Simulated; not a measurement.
**Molecular dynamics of C₂H₇NOSn (part 4 of 5)**

The same run, continued: C₂H₇NOSn; RKS PBE0-D4/def2-SVP. It belongs to a series of runs on one base structure; here: dynamics from the highest image of the converged band.

Geometry of the input (Å):
```
C  -1.4091  1.7774  0.6882
N  -0.6362  0.9465  1.3427
Sn 0.4191  -0.7490  0.5859
C  -0.1038  -0.8665  -1.4945
O  2.3606  -0.3901  0.8188
H  -1.1491  1.8441  1.9426
H  -1.6062  1.6560  -0.4129
H  0.1647  -2.1315  1.5587
H  -0.6872  -1.7763  -1.6898
H  -0.7022  0.0130  -1.7774
H  0.8185  -0.8843  -2.0909
H  2.6080  0.5055  0.5628
```

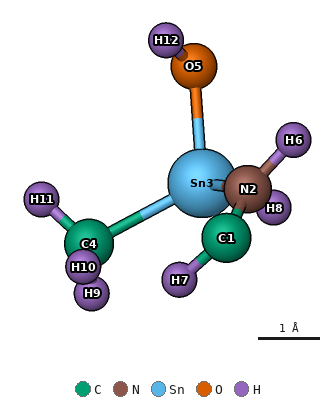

**Figure 1.** The geometry at step 101 of the log (ball-and-stick view, seen at a tilt; atoms are numbered from 1 in the order of the input).

Trajectory as extended XYZ, continued
```
12
Properties=species:S:1:pos:R:3:forces:R:3 step=70 time_fs=35.0 energy=-11543.17982 temperature=1156.2
C    -1.4835    1.7054    0.6956   -0.9889   0.5326  -1.1937
N    -0.5417    1.0240    1.2873   -0.8206   1.8640   1.1849
Sn    0.4162   -0.7479    0.5781   -0.0110   0.0916   0.4314
C    -0.1184   -0.8508   -1.4744   -0.5301   0.2201  -0.9302
O     2.3326   -0.3982    0.8817    0.4594   0.1168  -0.0539
H    -0.4737    1.6471    2.1503    1.1417  -2.1464  -0.6696
H    -1.7948    1.3197   -0.3277    0.3826  -0.3539   0.3700
H     0.1745   -2.1074    1.5798   -0.0976  -0.0331   0.0200
H    -0.6527   -1.7744   -1.8079    0.3048   0.4409   0.4741
H    -0.7437    0.0314   -1.7726    0.3191  -0.5038   0.3549
H     0.8201   -0.7788   -2.0461    0.0178  -0.0541   0.0376
H     2.6547    0.4885    0.6705   -0.1773  -0.1747  -0.0254
12
Properties=species:S:1:pos:R:3:forces:R:3 step=73 time_fs=36.5 energy=-11542.64855 temperature=748.7
C    -1.4845    1.7005    0.7011   -0.9749   0.5252  -1.2890
N    -0.5259    1.0171    1.2944   -1.5517  -0.3487  -2.5125
Sn    0.4158   -0.7474    0.5775    0.1168   0.0025   0.4832
C    -0.1195   -0.8496   -1.4747    0.0512   0.2268  -0.9105
O     2.3299   -0.4001    0.8853    0.5506   0.2868  -0.1218
H    -0.5852    1.7037    1.9839    1.8369   0.3891   3.4133
H    -1.8308    1.3741   -0.3189    0.3199  -0.6358   0.0398
H     0.1921   -2.1000    1.5910   -0.1376  -0.0372   0.0112
H    -0.6358   -1.7735   -1.8051    0.0868   0.2405   0.4055
H    -0.7427    0.0294   -1.7569    0.1973  -0.3479   0.2135
H     0.8285   -0.7876   -2.0530   -0.2810   0.0231   0.2424
H     2.6508    0.4875    0.6618   -0.2145  -0.3244   0.0248
12
Properties=species:S:1:pos:R:3:forces:R:3 step=76 time_fs=38.0 energy=-11542.12258 temperature=344.8
C    -1.4871    1.6965    0.7042   -0.7241   0.3951  -1.0946
N    -0.5124    1.0098    1.2979   -1.6686  -1.1037  -3.2771
Sn    0.4155   -0.7469    0.5770    0.2126  -0.1219   0.4739
C    -0.1205   -0.8479   -1.4766    0.7109   0.1586  -0.5696
O     2.3279   -0.4016    0.8889    0.4930   0.0978  -0.0928
H    -0.6587    1.7664    1.8853    1.7206   1.5320   4.3052
H    -1.8600    1.4151   -0.3092    0.2332  -0.8092  -0.2347
H     0.2068   -2.0934    1.6023   -0.1666  -0.0335  -0.0050
H    -0.6173   -1.7678   -1.7938   -0.2359  -0.1804   0.2336
H    -0.7378    0.0204   -1.7367   -0.1046   0.0634  -0.0118
H     0.8312   -0.7960   -2.0550   -0.3618   0.1094   0.2894
H     2.6425    0.4802    0.6535   -0.1088  -0.1078  -0.0164
12
Properties=species:S:1:pos:R:3:forces:R:3 step=79 time_fs=39.5 energy=-11542.00583 temperature=251.5
C    -1.4911    1.6933    0.7055   -0.0622   0.2782  -0.3324
N    -0.5015    1.0013    1.2967   -2.2397   1.3027  -1.4111
Sn    0.4152   -0.7464    0.5765    0.2744  -0.2977   0.4196
C    -0.1203   -0.8460   -1.4796    1.0059  -0.0033  -0.1066
O     2.3265   -0.4030    0.8923    0.3948  -0.2251  -0.0117
H    -0.6950    1.8561    1.8738    1.5916  -0.5457   1.8766
H    -1.8841    1.4388   -0.3042    0.1949  -0.8496  -0.3099
H     0.2180   -2.0876    1.6136   -0.1804  -0.0327  -0.0307
H    -0.6037   -1.7658   -1.7775   -0.4742  -0.4958   0.0763
H    -0.7351    0.0127   -1.7167   -0.3840   0.4353  -0.2075
H     0.8265   -0.8020   -2.0510   -0.1692   0.1879   0.1410
H     2.6319    0.4708    0.6448    0.0482   0.2458  -0.1037
12
Properties=species:S:1:pos:R:3:forces:R:3 step=81 time_fs=40.5 energy=-11541.91990 temperature=185.6
C    -1.4938    1.6915    0.7060    0.3901   0.2595   0.2002
N    -0.4962    0.9964    1.2945   -2.5502   2.6076  -0.5050
Sn    0.4150   -0.7461    0.5762    0.2992  -0.4045   0.3893
C    -0.1192   -0.8447   -1.4817    0.8221  -0.1273   0.1443
O     2.3259   -0.4041    0.8945    0.3760  -0.3089   0.0134
H    -0.7000    1.9127    1.8922    1.3839  -1.7468   0.4371
H    -1.8978    1.4444   -0.3045    0.2190  -0.8264  -0.2309
H     0.2232   -2.0841    1.6207   -0.1859  -0.0292  -0.0506
H    -0.5999   -1.7699   -1.7654   -0.4960  -0.4798   0.0351
H    -0.7374    0.0123   -1.7056   -0.4289   0.4809  -0.2683
H     0.8211   -0.8039   -2.0465    0.0661   0.2248  -0.0341
H     2.6252    0.4669    0.6379    0.1045   0.3499  -0.1305
12
Properties=species:S:1:pos:R:3:forces:R:3 step=84 time_fs=42.0 energy=-11541.79893 temperature=93.2
C    -1.4973    1.6891    0.7070    0.6677   0.2629   0.4777
N    -0.4914    0.9927    1.2906   -2.7427   3.6301   0.1968
Sn    0.4148   -0.7457    0.5759    0.3285  -0.5118   0.3746
C    -0.1164   -0.8429   -1.4847    0.0987  -0.2533   0.3369
O     2.3255   -0.4060    0.8979    0.4547  -0.0925  -0.0480
H    -0.6833    1.9644    1.9254    1.1504  -2.7285  -0.7295
H    -1.9141    1.4383   -0.3086    0.3258  -0.7695   0.0188
H     0.2278   -2.0793    1.6305   -0.1942  -0.0169  -0.0792
H    -0.6028   -1.7839   -1.7467   -0.3167  -0.1113   0.0571
H    -0.7483    0.0196   -1.6937   -0.2306   0.1869  -0.2485
H     0.8149   -0.8026   -2.0408    0.3897   0.2428  -0.2873
H     2.6170    0.4670    0.6253    0.0689   0.1611  -0.0695
12
Properties=species:S:1:pos:R:3:forces:R:3 step=87 time_fs=43.5 energy=-11541.86752 temperature=147.0
C    -1.4997    1.6872    0.7087    0.3728   0.2230   0.0360
N    -0.4909    0.9945    1.2870   -2.7206   4.0267   0.4979
Sn    0.4146   -0.7454    0.5757    0.3610  -0.5346   0.4016
C    -0.1135   -0.8416   -1.4870   -0.5663  -0.2559   0.3137
O     2.3256   -0.4080    0.9012    0.5638   0.2947  -0.1727
H    -0.6411    1.9581    1.9445    1.2717  -3.1274  -0.8842
H    -1.9234    1.4155   -0.3122    0.4604  -0.7225   0.2920
H     0.2282   -2.0749    1.6386   -0.2050   0.0004  -0.1011
H    -0.6124   -1.8001   -1.7267   -0.0327   0.3681   0.0844
H    -0.7639    0.0307   -1.6870    0.1088  -0.2746  -0.1675
H     0.8165   -0.7961   -2.0411    0.4073   0.2062  -0.3548
H     2.6101    0.4702    0.6114   -0.0210  -0.2041   0.0548
12
Properties=species:S:1:pos:R:3:forces:R:3 step=90 time_fs=45.0 energy=-11542.24544 temperature=438.3
C    -1.5014    1.6856    0.7105   -0.2399   0.1471  -0.7473
N    -0.4946    1.0024    1.2841   -2.5112   3.5461   0.1913
Sn    0.4145   -0.7452    0.5755    0.3707  -0.4382   0.4649
C    -0.1114   -0.8408   -1.4889   -0.6753  -0.1459   0.1711
O     2.3265   -0.4096    0.9043    0.5645   0.4579  -0.2361
H    -0.5711    1.8857    1.9461    1.6223  -2.7258  -0.0702
H    -1.9229    1.3771   -0.3096    0.5440  -0.6819   0.4730
H     0.2241   -2.0705    1.6445   -0.2173   0.0169  -0.1131
H    -0.6228   -1.8088   -1.7050    0.1742   0.6160   0.0419
H    -0.7773    0.0361   -1.6840    0.3415  -0.5597  -0.1035
H     0.8264   -0.7854   -2.0486    0.0576   0.1176  -0.1871
H     2.6029    0.4694    0.5985   -0.0313  -0.3502   0.1152
12
Properties=species:S:1:pos:R:3:forces:R:3 step=93 time_fs=46.5 energy=-11542.75318 temperature=828.6
C    -1.5036    1.6844    0.7110   -0.6260   0.1655  -1.1147
N    -0.5022    1.0156    1.2812   -2.2172   0.9608  -1.8228
Sn    0.4145   -0.7451    0.5754    0.3015  -0.2260   0.5287
C    -0.1106   -0.8402   -1.4904   -0.2755   0.0164   0.0784
O     2.3282   -0.4107    0.9071    0.4341   0.2648  -0.1747
H    -0.4666    1.7578    1.9484    1.8367  -0.4396   2.1566
H    -1.9108    1.3242   -0.2971    0.5255  -0.5992   0.5312
H     0.2154   -2.0657    1.6480   -0.2221   0.0195  -0.1155
H    -0.6297   -1.8049   -1.6825    0.2114   0.4924  -0.0783
H    -0.7837    0.0301   -1.6833    0.3446  -0.5126  -0.0937
H     0.8373   -0.7721   -2.0600   -0.3854   0.0010   0.0542
H     2.5953    0.4617    0.5878    0.0725  -0.1429   0.0508
12
Properties=species:S:1:pos:R:3:forces:R:3 step=96 time_fs=48.0 energy=-11543.19438 temperature=1172.3
C    -1.5068    1.6835    0.7096   -0.5014   0.3745  -0.6357
N    -0.5132    1.0303    1.2755   -2.0854  -1.1639  -3.5834
Sn    0.4145   -0.7450    0.5754    0.1582  -0.0395   0.4972
C    -0.1101   -0.8396   -1.4917    0.3178   0.1311   0.1531
O     2.3305   -0.4114    0.9096    0.2745  -0.0598  -0.0394
H    -0.3224    1.6202    1.9969    1.8283   1.2225   3.5450
H    -1.8875    1.2584   -0.2734    0.4138  -0.4530   0.4472
H     0.2020   -2.0606    1.6490   -0.2060  -0.0112  -0.1077
H    -0.6324   -1.7908   -1.6618    0.0874   0.0597  -0.2414
H    -0.7831    0.0135   -1.6847    0.1156  -0.1504  -0.1370
H     0.8402   -0.7588   -2.0704   -0.6119  -0.1065   0.1789
H     2.5892    0.4511    0.5782    0.2092   0.1964  -0.0768
12
Properties=species:S:1:pos:R:3:forces:R:3 step=98 time_fs=49.0 energy=-11543.53343 temperature=1428.0
C    -1.5095    1.6832    0.7079   -0.3858   0.5793  -0.1730
N    -0.5224    1.0393    1.2689   -0.8343  -0.3124  -1.4157
Sn    0.4145   -0.7450    0.5754    0.0441   0.0220   0.3942
C    -0.1096   -0.8390   -1.4924    0.6247   0.1386   0.2929
O     2.3322   -0.4119    0.9113    0.2057  -0.1481   0.0246
H    -0.2050    1.5406    2.0690    0.6775   0.0544   1.1541
H    -1.8669    1.2090   -0.2521    0.2973  -0.3301   0.3067
H     0.1905   -2.0573    1.6484   -0.1841  -0.0429  -0.0942
H    -0.6329   -1.7801   -1.6507   -0.0297  -0.2777  -0.3409
H    -0.7810    0.0001   -1.6872   -0.1068   0.1754  -0.1751
H     0.8352   -0.7510   -2.0754   -0.5647  -0.1572   0.1503
H     2.5875    0.4459    0.5710    0.2560   0.2988  -0.1240
12
Properties=species:S:1:pos:R:3:forces:R:3 step=101 time_fs=50.5 energy=-11543.38564 temperature=1315.9
C    -1.5140    1.6837    0.7053   -0.3973   0.8171   0.2610
N    -0.5367    1.0524    1.2577    2.1023  -0.1827   2.2332
Sn    0.4146   -0.7449    0.5755   -0.1263   0.0899   0.1883
C    -0.1079   -0.8380   -1.4931    0.6225   0.0454   0.5503
O     2.3350   -0.4128    0.9138    0.1673   0.0463   0.0066
H    -0.0225    1.4206    2.1891   -1.8391  -0.5483  -2.5045
H    -1.8312    1.1293   -0.2152    0.0767  -0.0825   0.0639
H     0.1701   -2.0531    1.6458   -0.1467  -0.0739  -0.0640
H    -0.6344   -1.7697   -1.6403   -0.1177  -0.5797  -0.4205
H    -0.7803   -0.0160   -1.6942   -0.3513   0.5283  -0.1950
H     0.8183   -0.7423   -2.0806   -0.2078  -0.1884  -0.0527
H     2.5894    0.4431    0.5582    0.2174   0.1286  -0.0666
12
Properties=species:S:1:pos:R:3:forces:R:3 step=104 time_fs=52.0 energy=-11542.74855 temperature=827.0
C    -1.5193    1.6857    0.7031   -0.4980   0.8211   0.3636
N    -0.5479    1.0651    1.2497    3.8718  -1.5552   3.2848
Sn    0.4146   -0.7448    0.5757   -0.2556   0.1543  -0.0010
C    -0.1052   -0.8370   -1.4927   -0.0361  -0.0985   0.6905
O     2.3380   -0.4136    0.9163    0.1502   0.4031  -0.0918
H     0.1227    1.2914    2.2603   -3.0791   0.4259  -3.3556
H    -1.7937    1.0481   -0.1767   -0.1520   0.2809  -0.0874
H     0.1465   -2.0505    1.6419   -0.1090  -0.0730  -0.0360
H    -0.6381   -1.7711   -1.6387   -0.0037  -0.4449  -0.3932
H    -0.7867   -0.0214   -1.7052   -0.2907   0.4724  -0.1188
H     0.7971   -0.7376   -2.0870    0.2906  -0.1719  -0.3311
H     2.5959    0.4428    0.5441    0.1116  -0.2141   0.0757
12
Properties=species:S:1:pos:R:3:forces:R:3 step=107 time_fs=53.5 energy=-11542.27703 temperature=463.4
C    -1.5256    1.6891    0.7015   -0.5916   0.5818   0.2406
N    -0.5532    1.0754    1.2466    4.7313  -2.7907   3.3723
Sn    0.4146   -0.7447    0.5758   -0.3304   0.1564  -0.1762
C    -0.1025   -0.8361   -1.4912   -0.8128  -0.1904   0.5126
O     2.3413   -0.4138    0.9187    0.0846   0.5483  -0.1217
H     0.2029    1.1713    2.2607   -3.4785   1.4695  -3.1232
H    -1.7595    0.9731   -0.1400   -0.3667   0.7272  -0.1419
H     0.1206   -2.0494    1.6372   -0.0667  -0.0571  -0.0221
H    -0.6418   -1.7816   -1.6455    0.2215  -0.0304  -0.2901
H    -0.7989   -0.0172   -1.7187    0.0220   0.0944   0.0386
H     0.7818   -0.7365   -2.1003    0.5351  -0.1451  -0.4329
H     2.6049    0.4382    0.5314    0.0522  -0.3638   0.1440
12
Properties=species:S:1:pos:R:3:forces:R:3 step=110 time_fs=55.0 energy=-11542.21740 temperature=417.4
C    -1.5328    1.6936    0.7003   -0.5002   0.0919   0.0863
N    -0.5512    1.0815    1.2488    4.9662  -3.4009   3.2290
Sn    0.4145   -0.7445    0.5760   -0.3394   0.0417  -0.3502
C    -0.1012   -0.8355   -1.4887   -1.0438  -0.1988  -0.0089
O     2.3446   -0.4134    0.9209   -0.0451   0.3423  -0.0148
H     0.2086    1.0825    2.1942   -3.5141   2.2989  -2.5931
H    -1.7333    0.9137   -0.1064   -0.6033   1.1449  -0.2159
H     0.0933   -2.0496    1.6319   -0.0177  -0.0466  -0.0289
H    -0.6407   -1.7928   -1.6585    0.3724   0.3234  -0.1652
H    -0.8106   -0.0110   -1.7313    0.3236  -0.2737   0.1922
H     0.7772   -0.7386   -2.1224    0.3124  -0.1360  -0.1904
H     2.6152    0.4263    0.5216    0.0889  -0.1872   0.0598
12
Properties=species:S:1:pos:R:3:forces:R:3 step=112 time_fs=56.0 energy=-11542.41313 temperature=565.6
C    -1.5381    1.6967    0.6997   -0.1789  -0.4013   0.1006
N    -0.5456    1.0826    1.2530    4.1574  -3.3065   2.3709
Sn    0.4144   -0.7444    0.5760   -0.2838  -0.0879  -0.4312
C    -0.1014   -0.8353   -1.4871   -0.8508  -0.1736  -0.4167
O     2.3468   -0.4129    0.9224   -0.1463   0.0854   0.0909
H     0.1707    1.0497    2.1184   -2.8902   2.6700  -1.5589
H    -1.7227    0.8872   -0.0864   -0.7773   1.3343  -0.3171
H     0.0748   -2.0503    1.6281    0.0146  -0.0437  -0.0463
H    -0.6358   -1.7969   -1.6694    0.3762   0.4131  -0.0905
H    -0.8150   -0.0096   -1.7376    0.4163  -0.3913   0.2515
H     0.7782   -0.7416   -2.1397    0.0181  -0.1293   0.0959
H     2.6230    0.4158    0.5160    0.1447   0.0307  -0.0491
12
Properties=species:S:1:pos:R:3:forces:R:3 step=115 time_fs=57.5 energy=-11542.42123 temperature=562.0
C    -1.5463    1.7006    0.6989    0.7283  -1.1554   0.4983
N    -0.5326    1.0803    1.2616   -1.2663  -2.4762  -3.5180
Sn    0.4142   -0.7443    0.5760   -0.1233  -0.2060  -0.3968
C    -0.1028   -0.8353   -1.4853   -0.2818  -0.1300  -0.8459
O     2.3500   -0.4119    0.9247   -0.2637  -0.2101   0.1704
H     0.0700    1.0485    1.9868    1.6823   2.7235   4.1269
H    -1.7211    0.8715   -0.0626   -0.9490   1.3580  -0.5121
H     0.0474   -2.0521    1.6214    0.0547  -0.0274  -0.0823
H    -0.6220   -1.7959   -1.6871    0.2300   0.2888  -0.0099
H    -0.8143   -0.0143   -1.7426    0.3424  -0.3184   0.2455
H     0.7793   -0.7484   -2.1632   -0.3406  -0.0899   0.4845
H     2.6375    0.4012    0.5063    0.1870   0.2432  -0.1608
12
Properties=species:S:1:pos:R:3:forces:R:3 step=118 time_fs=59.0 energy=-11542.08346 temperature=322.4
C    -1.5531    1.7025    0.6990    1.4550  -1.3399   1.0840
N    -0.5219    1.0739    1.2644   -6.2394  -2.4111  -9.4132
Sn    0.4140   -0.7442    0.5760   -0.0253  -0.0742  -0.2189
C    -0.1047   -0.8356   -1.4849    0.3207  -0.1474  -0.8872
O     2.3528   -0.4113    0.9272   -0.2764  -0.1623   0.0874
H     0.0090    1.1066    1.9487    5.8686   3.0442   9.4752
H    -1.7396    0.8845   -0.0499   -0.9244   1.0230  -0.7252
H     0.0211   -2.0544    1.6130    0.0893   0.0083  -0.1043
H    -0.6034   -1.7891   -1.7050   -0.0341  -0.0575   0.0275
H    -0.8065   -0.0255   -1.7424    0.0515   0.0060   0.1457
H     0.7736   -0.7571   -2.1766   -0.3862  -0.0060   0.6301
H     2.6558    0.3913    0.4935    0.1008   0.1169  -0.1011
12
Properties=species:S:1:pos:R:3:forces:R:3 step=121 time_fs=60.5 energy=-11543.15785 temperature=1130.0
C    -1.5574    1.7020    0.7011    1.6230  -0.9782   1.4626
N    -0.5190    1.0641    1.2549   -0.0615  -1.1600  -0.6689
Sn    0.4138   -0.7441    0.5759    0.0162   0.1298  -0.0816
C    -0.1061   -0.8361   -1.4861    0.6136  -0.2684  -0.5878
O     2.3552   -0.4108    0.9299   -0.2217   0.0856  -0.0738
H     0.0508    1.2267    2.0827   -0.6291   1.7216   0.3281
H    -1.7779    0.9191   -0.0527   -0.7523   0.5085  -0.8876
H    -0.0032   -2.0566    1.6024    0.1202   0.0438  -0.0949
H    -0.5855   -1.7835   -1.7225   -0.2807  -0.3837   0.0521
H    -0.7977   -0.0365   -1.7392   -0.2872   0.3797   0.0243
H     0.7601   -0.7658   -2.1770   -0.0747   0.1086   0.4657
H     2.6761    0.3835    0.4786   -0.0659  -0.1872   0.0617
12
Properties=species:S:1:pos:R:3:forces:R:3 step=124 time_fs=62.0 energy=-11542.91837 temperature=956.9
C    -1.5587    1.6998    0.7058    1.7997  -0.8525   1.6329
N    -0.5170    1.0525    1.2435    1.3016   0.9665   2.7713
Sn    0.4136   -0.7440    0.5758    0.1631   0.2459   0.0290
C    -0.1065   -0.8371   -1.4884    0.3265  -0.4078  -0.1833
O     2.3573   -0.4103    0.9324   -0.2254   0.1659  -0.1734
H     0.0893    1.3832    2.2362   -2.5513  -0.3212  -3.5889
H    -1.8320    0.9651   -0.0741   -0.4393   0.1693  -0.7502
H    -0.0250   -2.0578    1.5898    0.1357   0.0654  -0.0657
H    -0.5734   -1.7856   -1.7387   -0.3714  -0.4233   0.1196
H    -0.7947   -0.0397   -1.7353   -0.4119   0.4938  -0.0335
H     0.7454   -0.7722   -2.1676    0.4493   0.2249   0.0908
H     2.6951    0.3720    0.4650   -0.1767  -0.3270   0.1513
12
Properties=species:S:1:pos:R:3:forces:R:3 step=126 time_fs=63.0 energy=-11542.61505 temperature=724.2
C    -1.5578    1.6974    0.7105    1.8374  -1.0122   1.4694
N    -0.5146    1.0453    1.2380    0.7822   2.0052   3.0009
Sn    0.4135   -0.7439    0.5757    0.2928   0.2630   0.0664
C    -0.1064   -0.8381   -1.4902   -0.0960  -0.4505  -0.0156
O     2.3585   -0.4098    0.9340   -0.2925   0.0484  -0.1483
H     0.0863    1.4865    2.3000   -2.4219  -1.1944  -4.0512
H    -1.8738    0.9982   -0.0975   -0.1711   0.1528  -0.4302
H    -0.0379   -2.0579    1.5806    0.1383   0.0630  -0.0380
H    -0.5696   -1.7921   -1.7481   -0.3269  -0.2614   0.1907
H    -0.7975   -0.0361   -1.7330   -0.3106   0.3538  -0.0157
H     0.7402   -0.7739   -2.1598    0.7405   0.2812  -0.1413
H     2.7058    0.3607    0.4576   -0.1723  -0.2490   0.1128
12
Properties=species:S:1:pos:R:3:forces:R:3 step=129 time_fs=64.5 energy=-11542.40793 temperature=564.3
C    -1.5538    1.6923    0.7197    1.4811  -1.2266   0.8116
N    -0.5101    1.0374    1.2337    0.0113   3.0833   2.8981
Sn    0.4134   -0.7437    0.5756    0.4584   0.2506   0.0587
C    -0.1065   -0.8404   -1.4928   -0.5856  -0.4001  -0.0726
O     2.3600   -0.4091    0.9362   -0.4571  -0.2852   0.0091
H     0.0395    1.6182    2.3232   -1.8930  -2.1177  -4.0200
H    -1.9387    1.0509   -0.1390    0.3011   0.2601   0.2405
H    -0.0548   -2.0570    1.5661    0.1354   0.0310   0.0156
H    -0.5695   -1.8057   -1.7587   -0.1686   0.1068   0.2901
H    -0.8066   -0.0252   -1.7297    0.0048  -0.0398   0.0559
H     0.7458   -0.7714   -2.1508    0.7808   0.3018  -0.2245
H     2.7191    0.3398    0.4482   -0.0686   0.0356  -0.0625
```

Cost: the PBE0-D4/def2-SVP dynamics run behind this (12 atoms in its input) took 8.5 min of wall time on 2 threads of AMD EPYC 7R13 (Zen 3), with a peak memory of 0.32 GiB. Launch command: `dft run input.yaml --threads 2 --pin off --max-ram 3072MiB --backend cpu --events-out ev --progress --plain --runs-dir out`. The host was shared, so the time is rough. The program was a development build.
